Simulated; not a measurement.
# 1T-CrTe2 bilayer (AB) in a perpendicular field

What dipole does a perpendicular field induce in the 1T-CrTe2 bilayer (AB)? A positive field points along +c.

Method: plane-wave DFT, PBE+U-D3(BJ), built-in PAW.

In doubt: warnings of the run leave room for a lower electronic state, so energies may not be the lowest and differences between runs may mislead.

## 1. Starting point

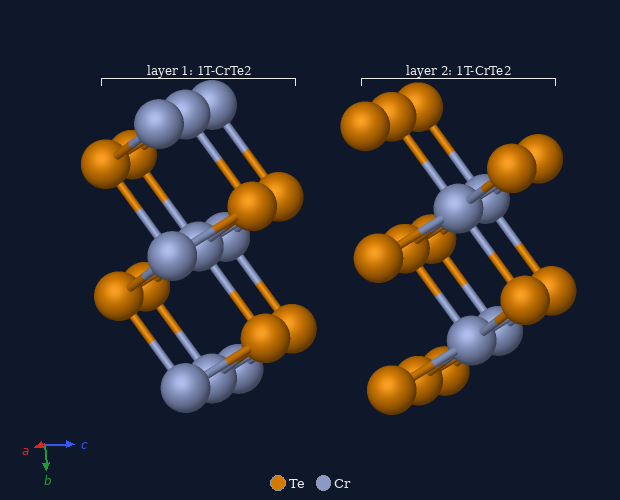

Start, viewed from the side, with the c axis across the page; tellurium orange, chromium light blue. 2×2×1 cells are drawn. Bonds to atoms that aren't drawn are left out. Some periodic images of atoms are drawn too.

The cell holds 6 atoms: 4 Te and 2 Cr. Cell: a = 3.690 Å, b = 3.690 Å, c = 50.211 Å, α = 90.0°, β = 90.0°, γ = 120.0°. Regions: layer 1: 1T-CrTe2, 3 atoms (2 Te and 1 Cr); layer 2: 1T-CrTe2, 3 atoms (2 Te and 1 Cr). Vacuum lies along c.

## 2. Relaxation

 

The starting cell is a guess, so the in-plane lattice and the atoms are relaxed first, with the slab cut off from its images along the normal.

input.yaml

```yaml
crystal:
  lattice:
    - [3.69, 0.0, 0.0]
    - [-1.845, 3.19563374, 0.0]
    - [0.0, 0.0, 50.2107539955]
  atoms:
    - { symbol: Te, position: [0.6666666667, 0.3333333333, 0.4042958606] }
    - { symbol: Cr, position: [0.0, 0.0, 0.4357171872], spin: 3.0 }
    - { symbol: Te, position: [0.3333333333, 0.6666666667, 0.4671385138] }
    - { symbol: Te, position: [0.0, 0.0, 0.5328614862] }
    - { symbol: Cr, position: [0.3333333333, 0.6666666667, 0.5642828128], spin: 3.0 }
    - { symbol: Te, position: [0.6666666667, 0.3333333333, 0.5957041394] }
  periodic: [true, true, false]
magnetization:
  spin_polarized: true
kpoints:
  mp_grid: { grid: [12, 12, 1] }
hamiltonian:
  xc: pbe
  dispersion: d3bj
  hubbard: { sites: [{ species: Cr, l: d, u_eff: 4.0 }] }
scf:
  occupations: { method: fermi_dirac, width: 0.05 }
  convergence: { dr2_threshold: 1.0e-09 }
relax:
  f_tol: 0.004
  max_steps: 90
  cell: {}
output:
  write_potential: true
  write_density: true
  volumetric_format: npy
```

Started as:

```sh
> dft run input.yaml --threads 4 --pin off --max-ram 12288MiB --backend cpu --events-out ev --progress --plain --runs-dir out
```

Numbers of over 12 decimals in the logs are rounded to 6 here.

What it wrote:

```text
Warning: relax.cell: scf.convergence.dr2_threshold = 1e-9 eV is looser than the 1.56013674862e-10 eV advised for a relaxation that steers and ends on the stress (1e-10 eV for each atom of the cell: 6, times the square of relax.cell.stress_2d_tol = 0.05 N/m over 19.6 Å (the atoms' height at the walk's start and 5 Å past either face), 2.550e-2 GPa, over a crystal's default 0.05). What an SCF threshold leaves in a stress goes as its square root, and in the free energy as the threshold itself, and one threshold admits the most on a small cell: [figures from the program's tests cut] Set scf.convergence.dr2_threshold to 1.56013674862e-10 eV or tighter. [rest of the remark cut]
Te: projections on atomic orbitals take those of the free atom [Kr] 4d10 5s2 5p4, of charge +0.00 (hamiltonian.pseudopotentials.projection_atoms); the dataset's partial waves leave at most 7.8e-6 of an orbital's norm unspanned inside its sphere
Cr: projections on atomic orbitals take those of the free atom [Ne] 3s2 3p6 3d5 4s1, of charge +0.00 (hamiltonian.pseudopotentials.projection_atoms); the dataset's partial waves leave at most 7.0e-7 of an orbital's norm unspanned inside its sphere
Engine: dft, aarch64-unknown-linux-gnu
Pseudopotentials: kind: paw
Pseudopotential: Te, paw, valence charge 16, recommended cutoff 420 eV (normal), Te.paw
Pseudopotential: Cr, paw, valence charge 14, recommended cutoff 420 eV (normal), Cr.paw
Functional definition: PBE
  parameter kappa = 0.804
  parameter beta = 0.066725
  exchange = pbe_x(kappa = kappa, mu = beta*pi^2/3)
  correlation = pbe_c(beta = beta)
Crystal: 6 atoms, lattice volume = 592.080 Å³
Basis set: ecut = 420 eV, 11591 PW (Γ), exchange–correlation on 50×50×720 points (8 copies of the dense FFT grid, shifted against one another)
Bands: 59, of which v1, the nominal top of the filled ones, is band 46 counted from 1 (45 counted from 0)
Symmetry: 12 space group operations
Space group: P-3m1 (ITA 164), of the structure as read, at distance tolerance 8.4e-5 Å
Magnetic group: BNS 164.85 (UNI 1315), of the structure as read, at distance tolerance 8.4e-5 Å
k-points: 19 of 144
Non-local potential: Te, projectors of the file, l = 0: 2, l = 1: 2, l = 2: 2, l = 3: 2
Non-local potential: Cr, projectors of the file, l = 0: 3, l = 1: 2, l = 2: 3, l = 3: 1
PAW form: soft (Blöchl's): semilocal exchange-correlation on the pseudo side does not see the compensation charge
PAW one-centre angular grid: Te, 590 points (default); XC on 64 Gauss nodes
PAW one-centre angular grid: Cr, 590 points (default); XC on 64 Gauss nodes
Initial density: superposition of atomic densities (neutral atoms: chi_scale 0, normalization atom)
Starting moments: Σ|m| = 6 μB on 2 of 6 sites
Initial wavefunctions: pseudopotential atomic-orbital guess
Functional: x = pbe(κ = 0.804, μ = 0.219515), c = pbe(β = 0.066725)
SCF iter   1: F=—  HF=-34674.348325 eV  |F-HF|=—  |Δ(HF+E_count)|=         —  Δρ=2.52e-2 (↑2.08e-2 ↓2.52e-2)  dr2=1.38e1  dr2_m=1.97e-1  M=4.732 μB ∫|m|=7.254 μB  β_m=1.00  ethr=3.10e-3  ⟨swp⟩=18.2  Hψ=14581  notcnv=0  defer=25
preconditioner: auto → none  [metal: Δε(μ)=0.047 eV  Ē_g=8.505 eV  σ=0.050 eV  W_gap=0.22  n_scr=60 (ndim 8)  ℏωp=9.2 eV  f_vac=0.726  D(μ)=3.84/eV (n_scr^D=16)  sad-step TF]
SCF iter   2: F=—  HF=-34673.438490 eV  |F-HF|=—  |Δ(HF+E_count)|=   9.10e-1  Δρ=1.96e-2 (↑1.96e-2 ↓1.04e-2)  dr2=1.91e0  dr2_m=1.09e0  M=5.567 μB ∫|m|=8.587 μB  β_m=1.00  ethr=3.10e-3  ⟨swp⟩=4.4  Hψ=5680  notcnv=0  defer=179
SCF iter   3: F=—  HF=-34673.433481 eV  |F-HF|=—  |Δ(HF+E_count)|=   5.01e-3  Δρ=4.28e-3 (↑4.28e-3 ↓3.18e-3)  dr2=3.39e-1  dr2_m=5.45e-3  M=5.414 μB ∫|m|=8.624 μB  β_m=0.30  ethr=2.08e-3  ⟨swp⟩=4.2  Hψ=4368  notcnv=0  defer=170
SCF iter   4: F=—  HF=-34673.625398 eV  |F-HF|=—  |Δ(HF+E_count)|=   1.92e-1  Δρ=2.34e-3 (↑2.34e-3 ↓1.96e-3)  dr2=1.10e-1  dr2_m=3.33e-3  M=5.509 μB ∫|m|=8.700 μB  β_m=1.00  ethr=3.69e-4  ⟨swp⟩=3.2  Hψ=3509  notcnv=0  defer=173
SCF iter   5: F=—  HF=-34673.779023 eV  |F-HF|=—  |Δ(HF+E_count)|=   1.54e-1  Δρ=1.66e-3 (↑1.66e-3 ↓1.53e-3)  dr2=6.25e-1  dr2_m=6.97e-4  M=5.545 μB ∫|m|=8.737 μB  β_m=1.00  ethr=1.19e-4  ⟨swp⟩=4.6  Hψ=4213  notcnv=0  defer=177
SCF iter   6: F=—  HF=-34673.799304 eV  |F-HF|=—  |Δ(HF+E_count)|=   2.03e-2  Δρ=4.01e-4 (↑4.01e-4 ↓3.00e-4)  dr2=1.28e-3  dr2_m=2.35e-4  M=5.556 μB ∫|m|=8.758 μB  β_m=0.30  ethr=1.19e-4  ⟨swp⟩=4.1  Hψ=3748  notcnv=0  defer=184
Mixer restart at iter 6: flushing history
spin-set hold released at iteration 6 (site moments contracting): the magnetisation degrees of freedom join the quasi-Newton model from the next iteration; the mixer history was flushed
SCF iter   7: F=—  HF=-34673.837204 eV  |F-HF|=—  |Δ(HF+E_count)|=   3.79e-2  Δρ=3.61e-4 (↑3.61e-4 ↓2.33e-4)  dr2=1.43e-3  dr2_m=2.69e-4  M=5.564 μB ∫|m|=8.758 μB  β_m=0.65  ethr=1.39e-6  ⟨swp⟩=3.6  Hψ=4813  notcnv=0  defer=180
SCF iter   8: F=—  HF=-34673.947487 eV  |F-HF|=—  |Δ(HF+E_count)|=   1.10e-1  Δρ=1.54e-3 (↑1.54e-3 ↓1.33e-3)  dr2=9.07e-1  dr2_m=5.74e-4  M=5.621 μB ∫|m|=8.749 μB  β_m=0.38  ethr=1.39e-6  ⟨swp⟩=5.1  Hψ=6063  notcnv=0  defer=178  recentre
SCF iter   9: F=—  HF=-34673.878933 eV  |F-HF|=—  |Δ(HF+E_count)|=   6.86e-2  Δρ=2.82e-4 (↑2.82e-4 ↓1.32e-4)  dr2=4.84e-3  dr2_m=1.28e-4  M=5.589 μB ∫|m|=8.749 μB  β_m=0.32  ethr=1.39e-6  ⟨swp⟩=4.6  Hψ=6170  notcnv=0  defer=181
SCF iter  10: F=—  HF=-34673.878677 eV  |F-HF|=—  |Δ(HF+E_count)|=   2.55e-4  Δρ=2.45e-4 (↑2.45e-4 ↓1.20e-4)  dr2=1.01e-3  dr2_m=5.88e-5  M=5.585 μB ∫|m|=8.737 μB  β_m=0.27  ethr=1.39e-6  ⟨swp⟩=3.0  Hψ=3363  notcnv=0  defer=182
SCF iter  11: F=—  HF=-34673.878631 eV  |F-HF|=—  |Δ(HF+E_count)|=   4.59e-5  Δρ=1.18e-4 (↑1.18e-4 ↓5.89e-5)  dr2=1.97e-5  dr2_m=3.69e-5  M=5.587 μB ∫|m|=8.739 μB  β_m=0.61  ethr=1.10e-6  ⟨swp⟩=2.5  Hψ=2810  notcnv=0  defer=182
SCF iter  12: F=—  HF=-34673.878857 eV  |F-HF|=—  |Δ(HF+E_count)|=   2.26e-4  Δρ=1.63e-4 (↑1.63e-4 ↓2.21e-5)  dr2=1.63e-4  dr2_m=4.39e-5  M=5.589 μB ∫|m|=8.717 μB  β_m=0.61  ethr=2.14e-8  ⟨swp⟩=4.0  Hψ=4924  notcnv=0  defer=182
SCF iter  13: F=—  HF=-34673.878863 eV  |F-HF|=—  |Δ(HF+E_count)|=   6.39e-6  Δρ=3.72e-5 (↑3.72e-5 ↓3.51e-5)  dr2=2.99e-6  dr2_m=6.83e-6  M=5.590 μB ∫|m|=8.711 μB  β_m=0.80  ethr=2.14e-8  ⟨swp⟩=3.0  Hψ=4445  notcnv=0  defer=182
SCF iter  14: F=—  HF=-34673.878873 eV  |F-HF|=—  |Δ(HF+E_count)|=   9.38e-6  Δρ=1.32e-5 (↑1.32e-5 ↓1.13e-5)  dr2=6.77e-6  dr2_m=3.51e-8  M=5.591 μB ∫|m|=8.706 μB  β_m=0.70  ethr=3.25e-9  ⟨swp⟩=3.2  Hψ=4668  notcnv=0  defer=182
[...]
SCF iter   3: F=—  HF=-34674.238124 eV  |F-HF|=—  |Δ(HF+E_count)|=   1.28e-2  Δρ=6.47e-4 (↑6.47e-4 ↓5.47e-4)  dr2=3.94e-2  dr2_m=1.03e-4  M=5.879 μB ∫|m|=9.613 μB  ethr=1.09e-6  ⟨swp⟩=2.0  Hψ=19520  notcnv=0
SCF iter   4: F=—  HF=-34674.233267 eV  |F-HF|=—  |Δ(HF+E_count)|=   4.86e-3  Δρ=6.51e-5 (↑5.03e-5 ↓6.51e-5)  dr2=5.23e-4  dr2_m=7.39e-6  M=5.885 μB ∫|m|=9.653 μB  ethr=1.09e-6  ⟨swp⟩=1.8  Hψ=11949  notcnv=0
SCF iter   5: F=—  HF=-34674.233271 eV  |F-HF|=—  |Δ(HF+E_count)|=   4.73e-6  Δρ=2.52e-5 (↑2.52e-5 ↓1.07e-5)  dr2=1.62e-5  dr2_m=3.39e-7  M=5.886 μB ∫|m|=9.662 μB  ethr=5.68e-7  ⟨swp⟩=1.1  Hψ=10573  notcnv=0
SCF iter   6: F=—  HF=-34674.233271 eV  |F-HF|=—  |Δ(HF+E_count)|=   7.53e-7  Δρ=6.09e-6 (↑6.09e-6 ↓2.49e-6)  dr2=5.01e-7  dr2_m=5.49e-8  M=5.886 μB ∫|m|=9.663 μB  ethr=1.76e-8  ⟨swp⟩=1.6  Hψ=10752  notcnv=0
SCF iter   7: F=—  HF=-34674.233270 eV  |F-HF|=—  |Δ(HF+E_count)|=   4.33e-8  Δρ=7.96e-7 (↑7.96e-7 ↓5.44e-7)  dr2=1.56e-8  dr2_m=1.69e-9  M=5.886 μB ∫|m|=9.664 μB  ethr=5.45e-10  ⟨swp⟩=2.2  Hψ=13230  notcnv=0
SCF iter   8: F=-34674.233270 eV  HF=-34674.233270 eV  |F-HF|=3.57e-10  |Δ(HF+E_count)|=   3.22e-9  Δρ=7.22e-8 (↑7.22e-8 ↓6.29e-8)  dr2=1.44e-10  dr2_m=1.06e-11  M=5.886 μB ∫|m|=9.664 μB  ethr=1.09e-12  ⟨swp⟩=3.0  Hψ=17619  notcnv=0
SCF iter   9: F=-34674.233270 eV  HF=-34674.233270 eV  |F-HF|=2.98e-10  |Δ(HF+E_count)|=  1.16e-10  Δρ=7.23e-8 (↑7.23e-8 ↓6.23e-8)  dr2=1.40e-10  dr2_m=1.05e-11  M=5.886 μB ∫|m|=9.664 μB  ethr=1.00e-12  ⟨swp⟩=1.5  Hψ=17407  notcnv=0
SCF 3 converged in 9 iterations: F = -34674.233270 eV  dr2 = 1.40e-10
SCF iter   1: F=—  HF=-34671.632257 eV  |F-HF|=—  |Δ(HF+E_count)|=         —  Δρ=2.45e-2 (↑2.45e-2 ↓2.76e-3)  dr2=3.53e0  dr2_m=8.43e-1  M=4.734 μB ∫|m|=8.538 μB  ethr=1.09e-6  ⟨swp⟩=1.1  Hψ=24744  notcnv=0
preconditioner: auto → none  [metal: Δε(μ)=0.035 eV  Ē_g=8.261 eV  σ=0.050 eV  W_gap=0.17  n_scr=62 (ndim 8)  ℏωp=9.3 eV  f_vac=0.711  D(μ)=3.20/eV (n_scr^D=14)]
SCF iter   2: F=—  HF=-34674.502513 eV  |F-HF|=—  |Δ(HF+E_count)|=         —  Δρ=6.05e-3 (↑6.05e-3 ↓3.11e-3)  dr2=4.30e0  dr2_m=2.53e-2  M=5.978 μB ∫|m|=9.826 μB  ethr=1.09e-6  ⟨swp⟩=2.0  Hψ=12813  notcnv=0
SCF iter   3: F=—  HF=-34674.240639 eV  |F-HF|=—  |Δ(HF+E_count)|=   2.62e-1  Δρ=7.28e-4 (↑7.28e-4 ↓4.59e-4)  dr2=1.14e-1  dr2_m=3.96e-4  M=5.880 μB ∫|m|=9.665 μB  ethr=1.09e-6  ⟨swp⟩=2.1  Hψ=8732  notcnv=0
SCF iter   4: F=—  HF=-34674.233408 eV  |F-HF|=—  |Δ(HF+E_count)|=   7.23e-3  Δρ=1.50e-4 (↑1.50e-4 ↓1.00e-4)  dr2=5.96e-4  dr2_m=7.75e-6  M=5.888 μB ∫|m|=9.675 μB  ethr=1.09e-6  ⟨swp⟩=2.0  Hψ=7632  notcnv=0
SCF iter   5: F=—  HF=-34674.233269 eV  |F-HF|=—  |Δ(HF+E_count)|=   1.39e-4  Δρ=2.38e-6 (↑2.38e-6 ↓2.00e-6)  dr2=1.30e-7  dr2_m=1.11e-8  M=5.886 μB ∫|m|=9.664 μB  ethr=6.47e-7  ⟨swp⟩=1.1  Hψ=4670  notcnv=0
SCF iter   6: F=—  HF=-34674.233270 eV  |F-HF|=—  |Δ(HF+E_count)|=   1.43e-6  Δρ=6.49e-7 (↑6.49e-7 ↓3.88e-7)  dr2=3.19e-9  dr2_m=9.17e-10  M=5.886 μB ∫|m|=9.664 μB  ethr=1.41e-10  ⟨swp⟩=1.1  Hψ=7987  notcnv=0
SCF iter   7: F=—  HF=-34674.233270 eV  |F-HF|=—  |Δ(HF+E_count)|=   2.61e-9  Δρ=2.12e-7 (↑2.12e-7 ↓1.30e-7)  dr2=4.81e-10  dr2_m=2.82e-11  M=5.886 μB ∫|m|=9.664 μB  ethr=1.09e-12  ⟨swp⟩=2.2  Hψ=7691  notcnv=0
SCF iter   8: F=-34674.233270 eV  HF=-34674.233270 eV  |F-HF|=1.16e-10  |Δ(HF+E_count)|=  2.26e-10  Δρ=3.69e-8 (↑3.69e-8 ↓2.43e-8)  dr2=7.01e-12  dr2_m=3.50e-12  M=5.886 μB ∫|m|=9.664 μB  ethr=1.00e-12  ⟨swp⟩=1.7  Hψ=5289  notcnv=0
SCF iter   9: F=-34674.233270 eV  HF=-34674.233270 eV  |F-HF|=2.33e-10  |Δ(HF+E_count)|=  1.60e-10  Δρ=3.63e-8 (↑3.63e-8 ↓2.44e-8)  dr2=6.91e-12  dr2_m=3.44e-12  M=5.886 μB ∫|m|=9.664 μB  ethr=1.00e-12  ⟨swp⟩=1.7  Hψ=5304  notcnv=0
SCF 4 converged in 9 iterations: F = -34674.233270 eV  dr2 = 6.91e-12
a single-point calculation of the run's input, under the relaxation's own `scf.mixing.negative_modes` where the relaxation goes by `scf.lower_state_search: light` itself or types `scf.max_iter`, was made at the relaxed geometry, from the atoms, in 49 SCF iterations in all. It converged -0.0 meV from the relaxation's final energy, with moments (-0.28, 3.58, -0.29, -0.29, 3.58, -0.28 Bohr magnetons, atom by atom), which does not count as lower, and the relaxation's result stands. No further magnetic order was relaxed to its end, and one can end lower (see `relax.adjacent_minimum`). Of at least 1 other set(s) of starting moments it isn't known whether they lead lower.
SCF converged after 7 iterations
Magnetization: 5.8864 μB (48.9432 up, 43.0568 down)
Absolute magnetization: 9.6719 μB (∫|ρ↑−ρ↓|, with the PAW one-centre terms)
Spin contamination: 1.3935 ħ² per cell (⟨S²⟩ above its minimum at these occupations)
Per-site moments (μB) at R_I (Å): [(-0.280176, 1.148510), (3.578065, 1.141377), (-0.287683, 1.141377), (-0.287683, 1.141377), (3.578065, 1.141377), (-0.280176, 1.148510)]
Free energy (F): -34674.233270 eV
Harris-Foulkes:  -34674.233270 eV  (|F-HF|=8.59e-10)
Internal energy: -34674.212436 eV  (E = F + TS)
E sigma→0 (E₀):  -34674.222853 eV
Entropy (-TS):   -0.020834 eV (-3.472 meV/atom)
Fermi energy:    -5.114373 eV
--- Per-component energies (eV) ---
  E_band       = -2866.725327
  E_kinetic    = 1405.859667
  E_local      = -552273.926554  (includes V_loc(G=0)·N_el)
  E_nonlocal   = -1071.072047
  E_hartree    = 275932.554760
  E_xc         = -772.877897
  E_vxc        = -767.739436  (∫ρ·V_xc dr)
  E_hubbard    = 3.444295  (on-site DFT+U / exact-exchange correction)
  E_vhub       = -12.649704  (the Hubbard potential's part of the band-sum identity)
  E_paw        = -21049.050662  (= ΣΔE_a)
  E_vpaw       = -2012.303170  (= ΣTr[D̂ρ^β])
  E_aug_tail   = -0.000036  (compensation charges beyond the density's cutoff)
  E_ewald      = 263153.435422
  E_disp       = -2.579384  (pairwise vdW)
  E_smearing   = -0.020834  (= −TS)
  E_closure    = 0.000000  (closes the sum)
  Σ components = -34674.233270   (vs F -34674.233270, Δ=0.00e0)
--- Forces (eV/Å), atoms counted from 1 ---
  atom   1  Te    -0.00000000    -0.00000000    -0.00109919
  atom   2  Cr     0.00000000     0.00000000     0.00068801
  atom   3  Te     0.00000000    -0.00000000     0.00033599
  atom   4  Te    -0.00000000     0.00000000    -0.00033599
  atom   5  Cr    -0.00000000    -0.00000000    -0.00068801
  atom   6  Te     0.00000000     0.00000000     0.00109919
  max |Σ_I F_I| component: 1.16e-18 eV/Å
--- 2D stress c σ (N/m, compression-positive) ---
        0.000825      -0.000000       0.000000
       -0.000000       0.000825       0.000000
        0.000000       0.000000       0.000000
  P = ½ c Tr σ = 0.0008 N/m
--- Band table (eV; the first three rows and the last of 38) ---
  k-point 0 ↑: bands = [... 42 lower, -7.3730, -7.3730, -7.0145, -5.6069, -3.3808, -3.3808, -3.2540, -3.2540, ... 9 higher]
  k-point 1 ↑: bands = [... 42 lower, -7.4073, -7.3386, -6.7544, -5.5547, -3.8767, -3.8309, -3.5248, -3.3766, ... 9 higher]
  k-point 2 ↑: bands = [... 42 lower, -7.4930, -7.3907, -6.4002, -5.6586, -4.9461, -4.8026, -3.9346, -3.9096, ... 9 higher]
  k-point 18 ↓: bands = [... 42 lower, -6.4904, -6.4685, -1.7394, -1.2947, -1.2947, -0.8764, -0.8687, -0.8687, ... 9 higher]
  the weakly bound empty levels are not read free of the cell's end (hubbard_term)
--- Relaxed structure (8 steps of the walk, 8 accepted, 1 SCFs on fresh bases) ---
  F+E_penalty+E_count = -34674.23327050 eV   max|allowed force component| = 1.099e-3 eV/Å   (the final SCF, on the basis selected at the relaxed cell)
  cell:  # Å, volume = 579.7322 Å³
    - [3.651321, 0.0, 0]
    - [-1.825661, 3.162137, 0]
    - [0, 0, 50.2107539955]
  atoms:
    - { symbol: Te, position: [0.666667, 0.333333, 0.395549] }
    - { symbol: Cr, position: [-8.028349216316786e-18, -2.2938140618047977e-18, 0.431772] }
    - { symbol: Te, position: [0.333333, 0.666667, 0.467467] }
    - { symbol: Te, position: [-6.675930824971259e-19, -1.9074088071346505e-19, 0.532533] }
    - { symbol: Cr, position: [0.333333, 0.666667, 0.568228] }
    - { symbol: Te, position: [0.666667, 0.333333, 0.604451] }
```

Elapsed: 22 min, on 4 threads of Arm Neoverse V2, shared host; peak memory 5.9 GiB; 86 min of CPU time.

The steps of the relaxation:

```csv
step,energy less that of the first step (eV),largest force component (eV/Å),volume (Å³)
1,0.0000,1.0763,592.08
2,-0.3129,0.2085,604.42
3,-0.3259,0.0867,603.49
4,-0.3337,0.0643,599.41
5,-0.3460,0.1348,587.13
6,-0.3543,0.0131,581.61
7,-0.3550,0.0158,579.11
8,-0.3550,0.0010,579.73
9*,-0.3544,0.0011,579.73
9*,-0.3544,0.0011,579.73
```

Relaxation steps marked * repeat the geometry before them on a plane-wave basis chosen anew for their cell, so energy and pressure can jump there.

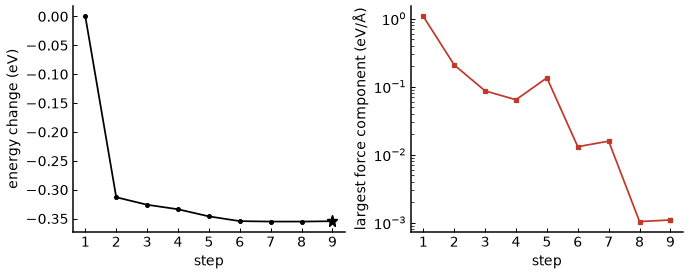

Energy and largest force along the relaxation. Stars mark steps on a basis chosen anew.

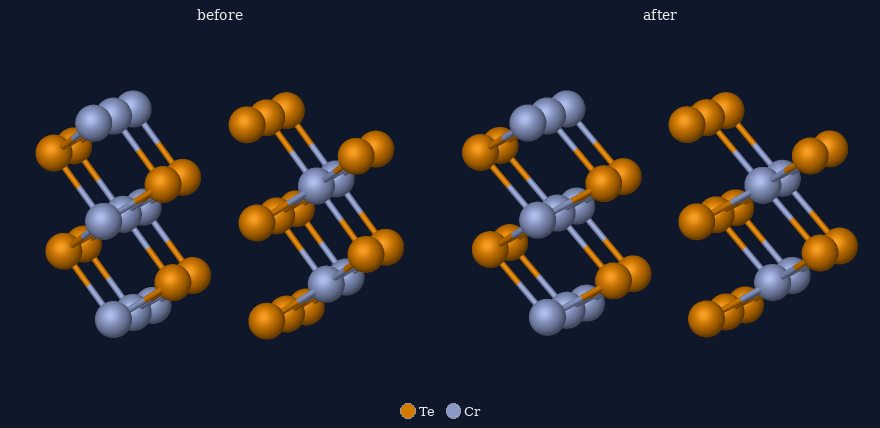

Before and after, at one scale. Bonds to atoms that aren't drawn are left out.

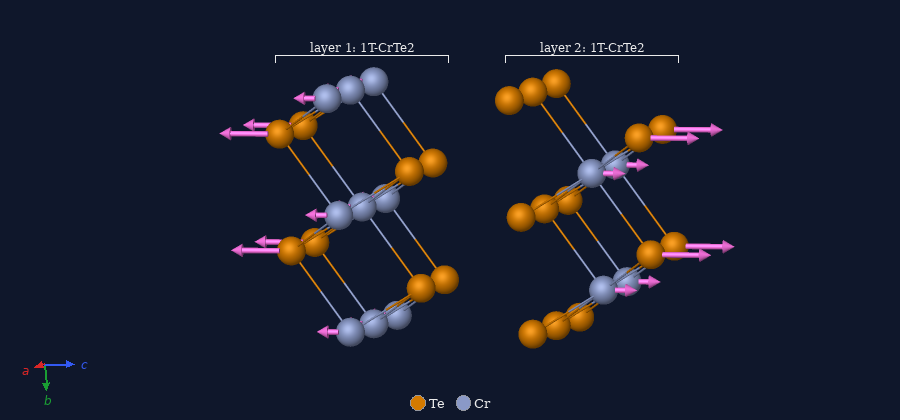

Displacements in the relaxation, exaggerated, measured against the changing cell; the longest in the cell stands for 0.44 Å. Bonds to atoms that aren't drawn are left out. 2×2×1 cells are drawn. Some periodic images of atoms are drawn too.

```csv
cell as run,before,after,change
a (Å),3.690,3.651,-1.0 %
b (Å),3.690,3.651,-1.0 %
```

The atoms that moved most (Å, along periodic axes as changes of fractional coordinates times the final cell, across vacuum about the mean position):

```csv
atom,dx,dy,dz,length
Te6,0.000,0.000,0.439,0.439
Te1,0.000,0.000,-0.439,0.439
Cr5,0.000,0.000,0.198,0.198
Cr2,0.000,0.000,-0.198,0.198
Te4,0.000,0.000,-0.016,0.016
Te3,0.000,0.000,0.016,0.016
```

The relaxed structure:

```cif
data_structure
_symmetry_space_group_name_H-M 'P 1'
_symmetry_Int_Tables_number 1
_cell_length_a 3.6513
_cell_length_b 3.6513
_cell_length_c 50.2108
_cell_angle_alpha 90.000
_cell_angle_beta 90.000
_cell_angle_gamma 120.000
_cell_volume 579.73
loop_
_atom_site_label
_atom_site_type_symbol
_atom_site_fract_x
_atom_site_fract_y
_atom_site_fract_z
_atom_site_occupancy
Te1 Te 0.66667 0.33333 0.39555 1
Cr2 Cr 0.00000 0.00000 0.43177 1
Te3 Te 0.33333 0.66667 0.46747 1
Te4 Te 0.00000 0.00000 0.53253 1
Cr5 Cr 0.33333 0.66667 0.56823 1
Te6 Te 0.66667 0.33333 0.60445 1
```

This step gave:

* energy at zero smearing: -34674.2229 eV
* total moment: 5.886 μB
* site moments: -0.2802, 3.578, -0.2877, -0.2877, 3.578, -0.2802 μB

(Part 1 of 3 ends here.)

[Logs are printed without paths, hosts, clocks, repeated set-up lines and the standing remarks that a program may print on its own settings, such as how far it seeks lower states.]

[Hosts, paths, dates, database ids (printed as entryN), source tags and the programs' standing remarks are cut or masked in the printed files.]

[Maps of the electrostatic potential energy from the program leave out the sawtooth potential of an applied field or a dipole correction, so their vacuum need not be flat; planar profiles and work functions include it.]
